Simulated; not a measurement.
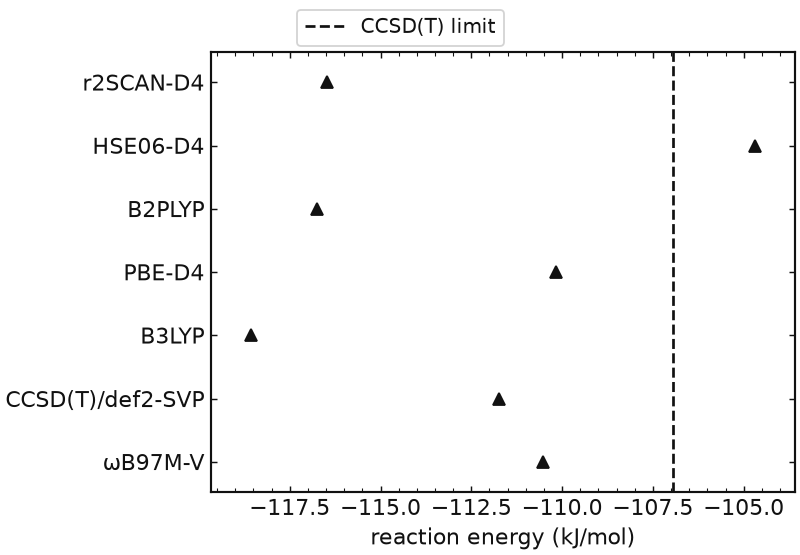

Electronic reaction energy of C₂H₆OSn (C[O][Sn][CH3]) [singlet] + H₂O (O) → CH₄O₂Sn (C[O][Sn][OH]) [singlet] + CH₄ (C) (SMILES in brackets) at several levels (functionals in def2-TZVPP unless a basis is named), isolated molecules at PBE0-D4 triple-zeta geometries, minima by their frequencies, no zero-point or thermal terms. The line is frozen-core CCSD(T) at the basis limit (MP2 extrapolated from triple and quadruple zeta, plus CCSD(T) less MP2 in a smaller set). B2PLYP holds a correlation term that converges slowly with the basis, so part of the distance to the limit is basis error. No dispersion term is added to B2PLYP and B3LYP. The distance of CCSD(T)/def2-SVP to the limit includes basis error. Core potentials past Kr.

Q: Which level comes closest to the line (CCSD(T) limit), and which misses most?

A: Closest HSE06-D4 (−104.7 kJ/mol), against −107.0 kJ/mol; farthest B3LYP (−118.6 kJ/mol).

Q: Give the values.

A:
```tsv
level	kJ/mol	less CCSD(T) limit
r2SCAN-D4	−116.5	−9.5
HSE06-D4	−104.7	2.3
B2PLYP	−116.7	−9.8
PBE-D4	−110.2	−3.2
B3LYP	−118.6	−11.6
CCSD(T)/def2-SVP	−111.7	−4.8
ωB97M-V	−110.5	−3.6
CCSD(T) limit	−107.0	0.0
```

Caveats: outer-core shells are correlated without core-valence functions, which makes the correlated values less sure; spin-orbit coupling is left out, and with Sn it can shift these values; one conformer of each flexible molecule.
